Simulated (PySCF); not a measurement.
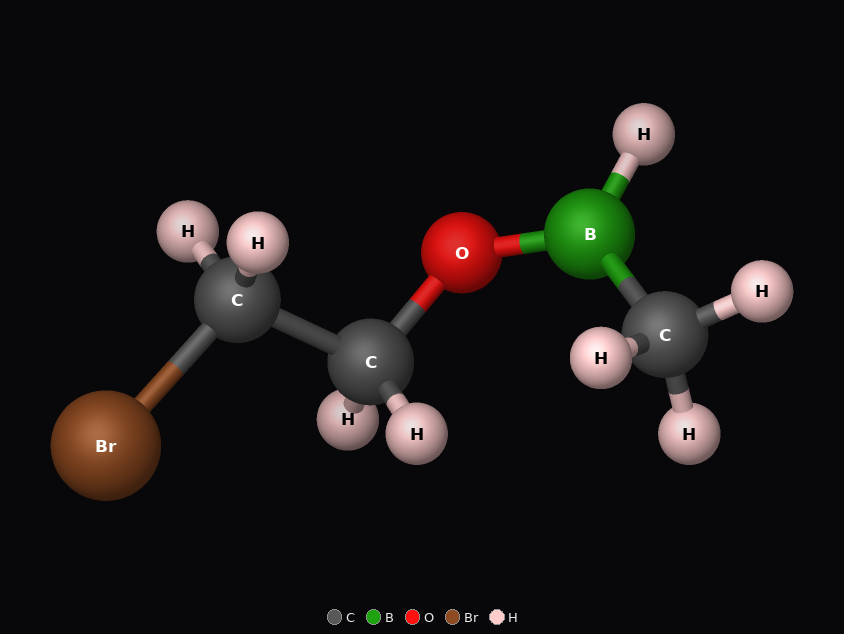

Computed geometry: GFN2-xTB optimisation. No frequency run is at hand to confirm it as a minimum. Properties computed with PBE0/def2-SVPD, gas phase (PySCF 2.14.0). Excitations: vertical, linear response.

Predict the main results.

The species is C3H8BBrO (`CBOCCBr`).
- dipole moment: 0.75 D
- HOMO energy (Kohn–Sham orbital): −8.18 eV
- LUMO energy (Kohn–Sham orbital): −0.40 eV
- HOMO–LUMO gap: 7.77 eV
- mean static polarisability: 77.7 bohr³
- lowest vertical singlet excitation: 6.24 eV
- its oscillator strength: 0.001
- brightest of the 8 lowest singlets: 7.62 eV
- its oscillator strength: 0.06

The geometry is semi-empirical. Around B, Br such bond lengths and angles can be off by a tenth of an ångström or more and by several degrees, and values that hang on the shape move with them.

Cost: the TDDFT PBE0/def2-SVPD run behind this (14 atoms in its input) needed 87 s on one thread of Intel Xeon at 2.5 GHz, with a peak memory of 0.84 GiB. The host was shared with other jobs.
